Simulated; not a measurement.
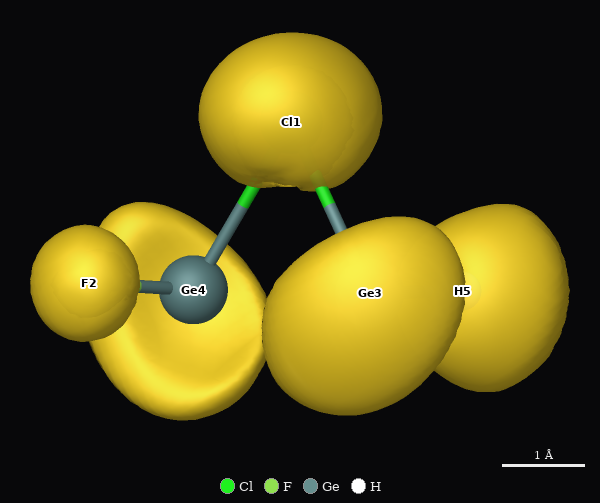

ClFGe2H (doublet). Isosurface of the ELF at 0.8 (yellow), seen across its widest extent. Core shells and regions of very low density are left out.

Geometry: B3LYP-D3(BJ)/def2-SVP.

All numbers below come from isolated molecule in a Gaussian basis; Kohn-Sham density functional theory, functional PBE0.

```xyz
5

Cl   -1.2860    1.2815    0.3542
F    -1.3429   -0.9879   -1.9430
Ge    0.7113   -0.1206    0.7336
Ge   -0.2387    0.3651   -1.7161
H     1.6277    1.1733    0.9355
```

What do the ELF domains correspond to?

The surface consists of one region around a hydrogen nucleus, two lobes on Ge, pointing away from the bonds (non-bonding electrons), one region wrapped around Cl (its valence shell) and one region wrapped around F (its valence shell).

Values along some short contacts:
Ge–F (1.76 Å): the ELF peaks at about 0.80 in the valence shell of F, 0.5 Å from its nucleus, and is about 0.25 at the midpoint. Ge–Cl (2.47 Å): the ELF peaks at about 0.85 in the valence shell of Cl, 0.8 Å from its nucleus, and is about 0.55 at the midpoint.

The run behind this (5 atoms in its input) needed 13 s of wall time on 2 threads of AMD EPYC 7R43 (Zen 3). Launch command: `dft run input.yaml --threads 2 --pin off --max-ram 4350MiB --events-out events.jsonl --progress --plain --runs-dir runs`. The host was shared, and the program was a development build.
